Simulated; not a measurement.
# YS3: which structure is lowest, part 4 of 4

Which of 2 starting structures gives the lowest energy for YS3? Each is relaxed alike.

DFT PBE, scalar-relativistic, plane waves, PAW.

## Step 10: Full relaxation (candidate B)

Contents of input.yaml:

```yaml
crystal:
  lattice:
    - [0.0, 3.3706358533, 3.3706358533]
    - [3.3706358533, 0.0, 3.3706358533]
    - [3.3706358533, 3.3706358533, 0.0]
  atoms:
    - { symbol: "Y", position: [0.0, 0.0, 0.0] }
    - { symbol: S, position: [0.5, 0.5, 0.5] }
    - { symbol: S, position: [0.25, 0.25, 0.25] }
    - { symbol: S, position: [0.75, 0.75, 0.75] }
basis:
  ecutwfc: 420
kpoints:
  mp_grid: { grid: [12, 12, 12] }
hamiltonian:
  xc: pbe
scf:
  occupations: { method: gaussian, width: 0.1 }
output:
  forces: true
  stress: true
  eigenvalues: true
relax:
  adjacent_minimum: "off"
  f_tol: 0.01
  max_steps: 80
  cell: { stress_tol: 0.05 }
```

Command:

```console
$ dft run input.yaml --threads 1 --pin off --max-ram 2560MiB --backend cpu --events-out ev --progress --plain --runs-dir out
```

Output:

```text
Warning: RAYON_NUM_THREADS=1 ignored (pool sized by the plan → 1); use --threads N
Engine: dft, aarch64-unknown-linux-gnu
Pseudopotentials: kind: paw
Pseudopotential: Y, paw, valence charge 11, recommended cutoff 420 eV (normal), Y.paw
Pseudopotential: S, paw, valence charge 6, recommended cutoff 420 eV (normal), S.paw
Functional definition: PBE
  parameter kappa = 0.804
  parameter beta = 0.06672455060314922
  exchange = pbe_x(kappa = kappa, mu = beta*pi^2/3)
  correlation = pbe_c(beta = beta)
Crystal: 4 atoms, lattice volume = 76.589 Å³
Basis set: ecut = 420 eV, 1459 PW (Γ), exchange–correlation on 64×64×64 points (8 copies of the dense FFT grid, shifted against one another)
Bands: 19, of which v1, the nominal top of the filled ones, is band 15 counted from 1 (14 counted from 0)
Symmetry: 48 space group operations
Space group: Fm-3m (ITA 225), of the structure as read, at distance tolerance 4.2e-5 Å
k-points: 72 of 1728
Non-local potential: Y, projectors of the file, l = 0: 3, l = 1: 2, l = 2: 2, l = 3: 1
Non-local potential: S, projectors of the file, l = 0: 2, l = 1: 2, l = 2: 2
PAW form: soft (Blöchl's): semilocal exchange-correlation on the pseudo side does not see the compensation charge
PAW one-centre angular grid: Y, 590 points (default); XC on 64 Gauss nodes
PAW one-centre angular grid: S, 110 points (default); XC on 64 Gauss nodes
Initial density: superposition of atomic densities (neutral atoms: chi_scale 0, normalization atom), corrected by the library's trained network
Initial wavefunctions: pseudopotential atomic-orbital guess
Functional: x = pbe(κ = 0.804, μ = 0.2195149727645171), c = pbe(β = 0.06672455060314922)
SCF iter   1: F=—  HF=-6556.771991 eV  |F-HF|=—  |Δ(HF+E_count)|=         —  Δρ=1.78e-3  dr2=2.22e-3  ethr=1.77e-3  ⟨swp⟩=6.0  Hψ=6454  notcnv=0
preconditioner: auto → Kerker (q_TF=auto, 2.321 Å⁻¹)  [metal: Δε(μ)=0.003 eV  Ē_g=7.889 eV  σ=0.100 eV  W_gap=0.02  n_scr=14 (ndim 8)  ℏωp=19.4 eV  f_vac=0.000  D(μ)=7.03/eV (n_scr^D=88)]
SCF iter   2: F=—  HF=-6556.770470 eV  |F-HF|=—  |Δ(HF+E_count)|=   1.52e-3  Δρ=1.13e-3  dr2=1.31e-3  ethr=7.64e-6  ⟨swp⟩=2.3  Hψ=2774  notcnv=0
SCF iter   3: F=—  HF=-6556.770990 eV  |F-HF|=—  |Δ(HF+E_count)|=   5.20e-4  Δρ=4.00e-4  dr2=1.38e-4  ethr=4.53e-6  ⟨swp⟩=2.0  Hψ=2134  notcnv=0
SCF iter   4: F=—  HF=-6556.770987 eV  |F-HF|=—  |Δ(HF+E_count)|=   2.85e-6  Δρ=1.67e-4  dr2=1.78e-5  ethr=4.76e-7  ⟨swp⟩=2.3  Hψ=1865  notcnv=0
SCF iter   5: F=—  HF=-6556.770887 eV  |F-HF|=—  |Δ(HF+E_count)|=   1.01e-4  Δρ=1.20e-5  dr2=1.25e-7  ethr=6.14e-8  ⟨swp⟩=2.0  Hψ=2005  notcnv=0
SCF iter   6: F=-6556.770887 eV  HF=-6556.770887 eV  |F-HF|=2.65e-8  |Δ(HF+E_count)|=   6.45e-8  Δρ=5.19e-6  dr2=3.62e-8  ethr=3.45e-10  ⟨swp⟩=4.5  Hψ=5033  notcnv=0
the search or the solves at the SCF's close seem to have found levels that the self-consistency loop had missed (the run counts 1). By its estimate they hold under 1e-12 electrons; where the run keeps them, the occupations were computed again with them
SCF 1 converged in 6 iterations: F = -6556.770887 eV  dr2 = 3.62e-8
relax step   1: F+E_penalty+E_count = -6556.77088658 eV  Δ(F+E_penalty+E_count) = +0.000e0 eV  max|allowed force component| = 6.939e-18 eV/Å  Δτ_max = 0.0000 Å  P = -0.051 GPa  Ω = 76.589 Å³  (6 SCF iters, dr2 threshold 1.00e-7 eV, accepted)
Crystal: 4 atoms, lattice volume = 76.498 Å³
Initial density: handed on by an earlier stage of this run
Initial wavefunctions: those handed on with the density
iter 1 solved again at ethr=7.85e-8 eV; its pass at ethr=3.10e-3 eV (dr2=2.28e-5 eV) is discarded
SCF iter   1: F=—  HF=-6556.770999 eV  |F-HF|=—  |Δ(HF+E_count)|=         —  Δρ=9.94e-5  dr2=2.31e-5  ethr=7.85e-8  ⟨swp⟩=1.0  Hψ=7126  notcnv=0
preconditioner: auto → Kerker (q_TF=auto, 2.321 Å⁻¹)  [metal: Δε(μ)=0.002 eV  Ē_g=7.914 eV  σ=0.100 eV  W_gap=0.01  n_scr=14 (ndim 8)  ℏωp=19.5 eV  f_vac=0.000  D(μ)=7.07/eV (n_scr^D=88)]
SCF iter   2: F=—  HF=-6556.770894 eV  |F-HF|=—  |Δ(HF+E_count)|=   1.04e-4  Δρ=5.90e-5  dr2=8.46e-6  ethr=7.85e-8  ⟨swp⟩=1.0  Hψ=1368  notcnv=0
SCF iter   3: F=—  HF=-6556.770893 eV  |F-HF|=—  |Δ(HF+E_count)|=   1.64e-6  Δρ=1.04e-5  dr2=9.87e-8  ethr=2.92e-8  ⟨swp⟩=2.2  Hψ=1720  notcnv=0
SCF iter   4: F=—  HF=-6556.770892 eV  |F-HF|=—  |Δ(HF+E_count)|=   9.07e-7  Δρ=1.94e-6  dr2=1.90e-9  ethr=3.40e-10  ⟨swp⟩=2.1  Hψ=2339  notcnv=0
iter 5 did not close the SCF: its close was put off for the readings that it lacked (scf_convergence_deferred on its scf_iter line)
SCF iter   5: F=-6556.770892 eV  HF=-6556.770892 eV  |F-HF|=1.82e-11  |Δ(HF+E_count)|=  6.88e-10  Δρ=2.42e-7  dr2=3.30e-11  ethr=6.54e-12  ⟨swp⟩=2.6  Hψ=2428  notcnv=0
SCF iter   6: F=-6556.770892 eV  HF=-6556.770892 eV  |F-HF|=9.09e-13  |Δ(HF+E_count)|=  3.09e-11  Δρ=6.56e-8  dr2=2.86e-12  ethr=1.00e-12  ⟨swp⟩=1.1  Hψ=3043  notcnv=0
SCF 2 converged in 6 iterations: F = -6556.770892 eV  dr2 = 2.86e-12
relax step   2: F+E_penalty+E_count = -6556.77089181 eV  Δ(F+E_penalty+E_count) = -5.225e-6 eV  max|allowed force component| = 2.082e-17 eV/Å  Δτ_max = 0.0000 Å  P = +0.042 GPa  Ω = 76.498 Å³  energy of the carried Pulay correction = +2.578e-6 eV  (6 SCF iters, dr2 threshold 6.54e-9 eV, accepted)
Initial wavefunctions: pseudopotential atomic-orbital guess (no wavefunctions were taken with the density)
iter 1 solved again at ethr=6.17e-7 eV; its pass at ethr=3.10e-3 eV (dr2=1.79e-4 eV) is discarded
SCF iter   1: F=—  HF=-6556.770991 eV  |F-HF|=—  |Δ(HF+E_count)|=         —  Δρ=1.29e-6  dr2=8.78e-10  ethr=6.17e-7  ⟨swp⟩=3.0  Hψ=9598  notcnv=0
eigensolver tolerance schedule: the retry pair's looser diagonalisation over-reported the residual by 203741.51 of it (diagonalisation noise at an unbounded share of the residual, at the tolerance the schedule requests for it); recorded, not acted on — ethr = c·dr2/N_el stays at c = 1.0e-1
preconditioner: auto → Kerker (q_TF=auto, 2.321 Å⁻¹)  [metal: Δε(μ)=0.002 eV  Ē_g=7.916 eV  σ=0.100 eV  W_gap=0.01  n_scr=14 (ndim 8)  ℏωp=19.5 eV  f_vac=0.000  D(μ)=7.07/eV (n_scr^D=88)]
SCF iter   2: F=—  HF=-6556.770890 eV  |F-HF|=—  |Δ(HF+E_count)|=   1.01e-4  Δρ=5.90e-7  dr2=1.64e-10  ethr=3.03e-12  ⟨swp⟩=3.6  Hψ=3704  notcnv=0
SCF iter   3: F=—  HF=-6556.770890 eV  |F-HF|=—  |Δ(HF+E_count)|=  2.73e-12  Δρ=4.04e-7  dr2=7.47e-11  ethr=1.00e-12  ⟨swp⟩=1.0  Hψ=1368  notcnv=0
iter 4 did not close the SCF: its close was put off for the readings that it lacked (scf_convergence_deferred on its scf_iter line)
SCF iter   4: F=-6556.770890 eV  HF=-6556.770890 eV  |F-HF|=1.82e-12  |Δ(HF+E_count)|=  8.19e-12  Δρ=1.18e-7  dr2=6.99e-12  ethr=1.00e-12  ⟨swp⟩=1.0  Hψ=1368  notcnv=0
iter 5 did not close the SCF: its close was put off for the readings that it lacked (scf_convergence_deferred on its scf_iter line)
SCF iter   5: F=-6556.770890 eV  HF=-6556.770890 eV  |F-HF|=0.00e0  |Δ(HF+E_count)|=    0.00e0  Δρ=4.37e-8  dr2=1.15e-12  ethr=1.00e-12  ⟨swp⟩=1.0  Hψ=1368  notcnv=0
iter 6 did not close the SCF: its close was put off for the readings that it lacked (scf_convergence_deferred on its scf_iter line)
SCF iter   6: F=-6556.770890 eV  HF=-6556.770890 eV  |F-HF|=9.09e-13  |Δ(HF+E_count)|=    0.00e0  Δρ=2.91e-8  dr2=4.68e-13  ethr=1.00e-12  ⟨swp⟩=1.0  Hψ=1368  notcnv=0
iter 7 did not close the SCF: its close was put off for the readings that it lacked (scf_convergence_deferred on its scf_iter line)
SCF iter   7: F=-6556.770890 eV  HF=-6556.770890 eV  |F-HF|=9.09e-13  |Δ(HF+E_count)|=    0.00e0  Δρ=1.72e-8  dr2=1.59e-13  ethr=1.00e-12  ⟨swp⟩=1.0  Hψ=1368  notcnv=0
SCF iter   8: F=-6556.770890 eV  HF=-6556.770890 eV  |F-HF|=9.09e-13  |Δ(HF+E_count)|=  9.09e-13  Δρ=6.92e-9  dr2=2.50e-14  ethr=1.00e-12  ⟨swp⟩=1.0  Hψ=3024  notcnv=0
SCF 3 converged in 8 iterations: F = -6556.770890 eV  dr2 = 2.50e-14
relax step   3: F+E_penalty+E_count = -6556.77088978 eV  Δ(F+E_penalty+E_count) = +2.025e-6 eV  max|allowed force component| = 1.041e-17 eV/Å  Δτ_max = 0.0000 Å  P = +0.042 GPa  Ω = 76.498 Å³  stress off target by 4.17e-2 GPa  SCF on the basis re-selected at this cell (its energy is not comparable with the rows above)  (8 SCF iters)
basis re-selected at this cell: Δ(F+E_penalty+E_count) = +2.025e-6 eV, ΔP = -0.000 GPa vs the last step (what re-selecting the basis moved, of the pressure what is left beyond the Pulay correction that the steps carried, after the strain that the cell walked since its last selection, with what the two solves' SCF thresholds leave and, on support functions, any second-order correction that the steps lacked; it is no measure of the basis error at this ecutwfc). This SCF's stress stands 4.17e-2 GPa from its target on what of the cell is left free (relax.cell.stress_tol is 5.00e-2 GPa) and its largest allowed force component is 1.04e-17 eV/Å (relax.f_tol is 1.00e-2 eV/Å): within both
SCF converged after 8 iterations
Free energy (F): -6556.770890 eV
Harris-Foulkes:  -6556.770890 eV  (|F-HF|=9.09e-13)
Internal energy: -6556.735537 eV  (E = F + TS)
E sigma→0 (E₀):  -6556.753213 eV
Entropy (-TS):   -0.035353 eV (-8.838 meV/atom)
Fermi energy:    9.175245 eV
--- Per-component energies (eV) ---
  E_band       = -64.036951
  E_kinetic    = 621.347884
  E_local      = -738.141831  (includes V_loc(G=0)·N_el)
  E_nonlocal   = 136.142851
  E_hartree    = 222.281869
  E_xc         = -463.827851
  E_vxc        = -460.414863  (∫ρ·V_xc dr)
  E_paw        = -4625.634877  (= ΣΔE_a)
  E_vpaw       = -67.534740  (= ΣTr[D̂ρ^β])
  E_aug_tail   = 0.000009  (compensation charges beyond the density's cutoff)
  E_ewald      = -1708.903589
  E_smearing   = -0.035353  (= −TS)
  E_closure    = 0.000000  (closes the sum)
  Σ components = -6556.770890   (vs F -6556.770890, Δ=0.00e0)
--- Forces (eV/Å), atoms counted from 1 ---
  atom   1  Y      0.00000000     0.00000000     0.00000000
  atom   2  S     -0.00000000     0.00000000     0.00000000
  atom   3  S      0.00000000     0.00000000    -0.00000000
  atom   4  S     -0.00000000    -0.00000000     0.00000000
  max |Σ_I F_I| component: 4.63e-18 eV/Å
--- Stress (GPa, compression-positive) ---
        0.041667      -0.000000      -0.000000
       -0.000000       0.041667      -0.000000
        0.000000      -0.000000       0.041667
  P = ⅓ Tr σ = 0.0417 GPa (0.417 kbar)
--- Band table (eV; the first three rows and the last of 72) ---
  k-point 0: bands = ["-33.1979", "-13.1583", "-13.1583", "-13.1583", "-5.2581", "-1.8497", "-1.0455", "5.1759", "5.1759", "5.1759", "5.9760", "5.9760", "5.9760", "9.3947", "9.3947", "9.3947", "10.7583", "10.7583", "15.1888"]
  k-point 1: bands = ["-33.1978", "-13.1633", "-13.1588", "-13.1588", "-5.2036", "-1.8990", "-1.1096", "5.0356", "5.1271", "5.1271", "6.0220", "6.0220", "6.4036", "9.1390", "9.3383", "9.3383", "10.9402", "10.9402", "15.1532"]
  k-point 2: bands = ["-33.1975", "-13.1769", "-13.1602", "-13.1602", "-5.0450", "-2.0403", "-1.2832", "4.9920", "5.0017", "5.0017", "6.1522", "6.1522", "7.2239", "8.5932", "9.2154", "9.2154", "11.4061", "11.4061", "14.9198"]
  k-point 71: bands = ["-33.1956", "-13.2040", "-13.2040", "-13.1791", "-3.3413", "-2.8819", "-2.8819", "3.4963", "5.4236", "5.4236", "6.4521", "8.1860", "8.7857", "8.8667", "9.2602", "9.2602", "12.4211", "13.0304", "13.6685"]
--- Relaxed structure (2 steps of the walk, 2 accepted, 1 SCFs on fresh bases) ---
  F+E_penalty+E_count = -6556.77088978 eV   max|allowed force component| = 1.041e-17 eV/Å   (the final SCF, on the basis selected at the relaxed cell)
  cell:  # Å, volume = 76.4975 Å³
    - [7.643058049343385e-35, 3.3692959362559285, 3.3692959362559285]
    - [3.3692959362559285, 1.910764512335844e-35, 3.3692959362559285]
    - [3.3692959362559285, 3.3692959362559285, -7.643058049343386e-35]
  atoms:
    - { symbol: Y, position: [-3.891070668679325e-35, 3.3851570826942506e-35, 2.03109424961655e-35] }
    - { symbol: S, position: [0.5000000000000001, 0.5000000000000001, 0.5000000000000001] }
    - { symbol: S, position: [0.25000000000000006, 0.25000000000000006, 0.25000000000000006] }
    - { symbol: S, position: [0.7500000000000001, 0.7500000000000001, 0.7500000000000001] }
```

It took 20 s on 1 thread of Arm Neoverse V2, shared host; peak memory 0.39 GiB.

Step by step:

| step | E - E(step 1) (eV/cell) | largest force component (eV/Å) | pressure (GPa) | volume (Å³) |
| --- | --- | --- | --- | --- |
| 1 | 0.0000 | 0.0000 | -0.05 | 76.59 |
| 2 | 0.0000 | 0.0000 | 0.04 | 76.50 |
| 3 | 0.0000 | 0.0000 | 0.04 | 76.50 |

Step 1 is the start. Step 3 repeats the geometry before it on a plane-wave basis chosen anew for that cell, so its energy need not be comparable with the rows above.

Lengths and angles in the start's conventional setting:

|  | before | after | change |
| --- | --- | --- | --- |
| a (Å) | 6.741 | 6.739 | 0.0 % |
| b (Å) | 6.741 | 6.739 | 0.0 % |
| c (Å) | 6.741 | 6.739 | 0.0 % |
| volume (Å³/atom) | 19.15 | 19.12 | -0.1 % |
| shortest distance (Å) | 2.919 | 2.918 | 0.0 % |
| space group (0.01 Å) | Fm-3m | Fm-3m | same |

The run keeps the 48 symmetry operations of the start, so it could not have lowered the symmetry.

## Step 11: What came out

This closing draws on all 4 parts.

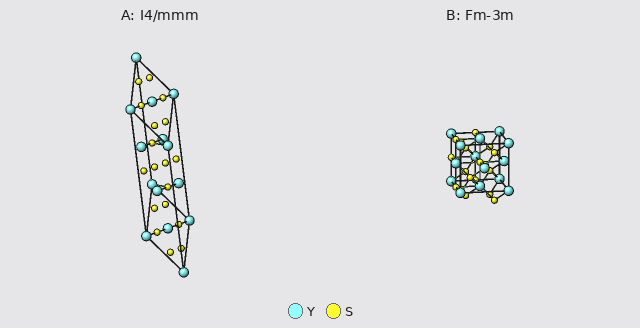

The relaxed structures, one cell each, at one scale.

Formation energies count from the elements, computed with the same settings in runs not shown here.

| candidate | start | space group at the end | atoms | volume (Å³/atom) | energy above the lowest (meV/atom) | gap on the mesh (eV) | formation energy (eV/atom) |
| --- | --- | --- | --- | --- | --- | --- | --- |
| A | TiAl3 (D0_22) type (I4/mmm, No. 139) | I4/mmm | 4 | 20.28 | 0.0 | 0.00 | -0.847 |
| B | BiF3 (D0_3) type (Fm-3m, No. 225) | Fm-3m | 4 | 19.12 | 370.3 | 0.00 | -0.476 |

What this shows: A (I4/mmm) is lowest, 370 meV/atom under B. Other structures, not tried here, may lie lower. With -0.85 eV/atom the lowest lies under the elements, which doesn't yet make it stable against other compounds of them. The final runs have no spin polarisation, so no magnetic state was tried and one may lie lower.
